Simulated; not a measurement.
**AcP (antiNiAs): a single-point run**

The task is a single-point run on AcP (antiNiAs). The structure is shown as the input types it.

Method: DFT PBEsol, scalar-relativistic, plane waves, PAW.

### 1 Starting point

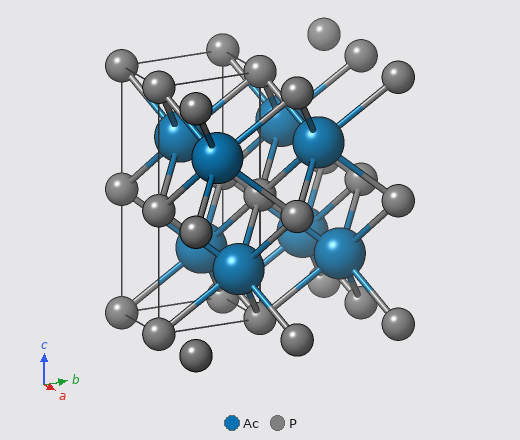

Start, viewed slightly off an axis; actinium blue, phosphorus grey. 2×2×1 cells are drawn. Atoms on the faces are drawn again on the opposite ones.

Coordinates:

```
Ac P
1.0
     4.27533    0.00000    0.00000
    -2.13767    3.70255    0.00000
     0.00000    0.00000    7.46529
Ac P
2 2
Direct
  0.33333 0.66667 0.25000
  0.66667 0.33333 0.75000
  0.00000 0.00000 0.00000
  0.00000 0.00000 0.50000
```

### 2 Input and run

Input file input.yaml:

```yaml
crystal:
  lattice:
    - [4.275330835004, 0.0, 0.0]
    - [-2.137665417502, 3.702545112696, 0.0]
    - [0.0, 0.0, 7.4652882679]
  atoms:
    - { symbol: Ac, position: [0.3333333333333, 0.6666666666667, 0.25] }
    - { symbol: Ac, position: [0.6666666666667, 0.3333333333333, 0.75] }
    - { symbol: P, position: [0.0, 0.0, 0.0] }
    - { symbol: P, position: [0.0, 0.0, 0.5] }
basis:
  ecutwfc: 600
  ecutrho_ratio: 5
kpoints:
  mp_grid: { grid: [8, 8, 4] }
hamiltonian:
  xc: pbesol
scf:
  occupations: { method: gaussian, width: 0.05 }
  max_iter: 80
output:
  forces: true
  stress: true
magnetization:
  spin_polarized: 2.5
```

Run with:

```console
dft run input.yaml --threads 4 --pin off --max-ram 4096MiB --backend cpu --events-out ev --progress --plain --runs-dir out
```

Q: Will this input give a usable result? If not, why, and what should change?

Nothing was computed: the input was turned down at the start. The line that matters: «line 25 column 19: invalid boolean (strict mode expects true/false)»

Look at the input: magnetization.spin_polarized is 2.5. The key wants another kind of value (number, word, list or true/false) than the one typed.

Remedy: delete magnetization.spin_polarized (the default then holds).

The run behind this (4 atoms in its input) lasted 0.01 s of wall time on 4 threads (processor not recorded). The program was a development build.
